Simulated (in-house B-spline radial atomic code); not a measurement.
Run report: Lv⁴⁺, RPA and GW calculation

System: Lv⁴⁺, configuration [Rn] 5f14 6d10 7s2.
Method: RPA, second-order and SOSEX correlation energies and G0W0 (contour deformation) on a scalar-relativistic (spin-free one-electron X2C) mean field, all electrons, B-spline basis (in-house B-spline radial atomic code).

## Key numbers

| quantity | value |
| --- | --- |
| outcome | converged |
| mean-field total energy | −51791.08096 hartree |
| total energy with exact exchange alone | −51774.25834 hartree |
| exact exchange energy | −755.26901 hartree |
| RPA correlation, extrapolated in the angular momentum of the empty orbitals | −11.09091 hartree |
| RPA correlation, as summed | −10.70879 hartree |
| direct second-order term | −12.49600 hartree |
| second-order exchange term | 2.98637 hartree |
| SOSEX term | 2.84170 hartree |
| hardware | 1 CPU thread, shared host |
| wall time | 15 s |

## Remarks

To bear in mind: configuration taken from the isoelectronic series; spin-orbit coupling, Breit and QED terms are absent.

## Input file
```
Z = 116
electrons = 112.0
configuration = [Rn] 5f14 6d10 7s2
hamiltonian = x2c
method = hse06
lmax = 9
rms_radius = 6.122588435307758
spin_polarised = False
box_radius = 11.96
intervals = 66
ion_configuration = [Rn] 5f14 6d10 7s1
```

The run was one of a batch that the task file lists, launched with:
```bash
python <driver script> task.json out
```

The program writes its results to a structured record and prints no log; tables and figures of this report are taken from that record.

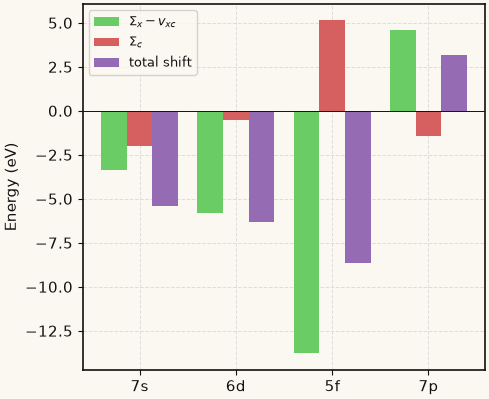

*Parts of the G₀W₀ correction to each level for Lv⁴⁺ ([Rn] 5f¹⁴ 6d¹⁰ 7s²). All-electron spherical atom, scalar X2C, HSE06 start, no spin-orbit coupling, Breit or QED terms; computed with a B-spline radial code. The quasi-particle equation is solved at full frequency; levels of low quasi-particle weight Z are left out. Σ columns are in eV, and Σc holds an estimate for the angular momenta beyond the basis.*

G₀W₀ moves the highest occupied level, 7s, from −57.60 to −63.00 eV (renormalisation factor Z = 0.96). The empty level 7p goes from −36.21 to −33.04 eV.

| Level | Mean field (eV) | Σx − vxc (eV) | Σc (eV) | Z | G₀W₀ (eV) |
| --- | --- | --- | --- | --- | --- |
| 7s | −57.60 | −3.38 | −2.02 | 0.96 | −63.00 |
| 6d | −65.07 | −5.82 | −0.50 | 0.95 | −71.40 |
| 5f | −167.28 | −13.77 | 5.13 | 0.88 | −175.93 |
| 7p | −36.21 | 4.58 | −1.41 | 0.97 | −33.04 |

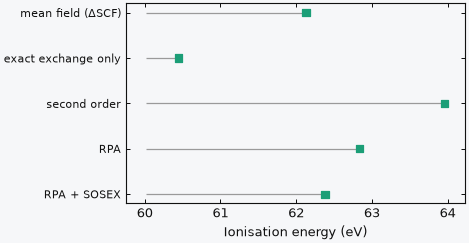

*Ionisation energy of Lv⁴⁺ ([Rn] 5f¹⁴ 6d¹⁰ 7s² → [Rn] 5f¹⁴ 6d¹⁰ 7s). Differences of total energies, each species on its own start, beside the G₀W₀ level.*

```csv
Method,Ionisation energy (eV)
mean field (ΔSCF),62.13
exact exchange only,60.44
second order,63.96
RPA,62.84
RPA + SOSEX,62.38
```

The values run from 60.44 eV (exact exchange only) to 63.96 eV (second order).
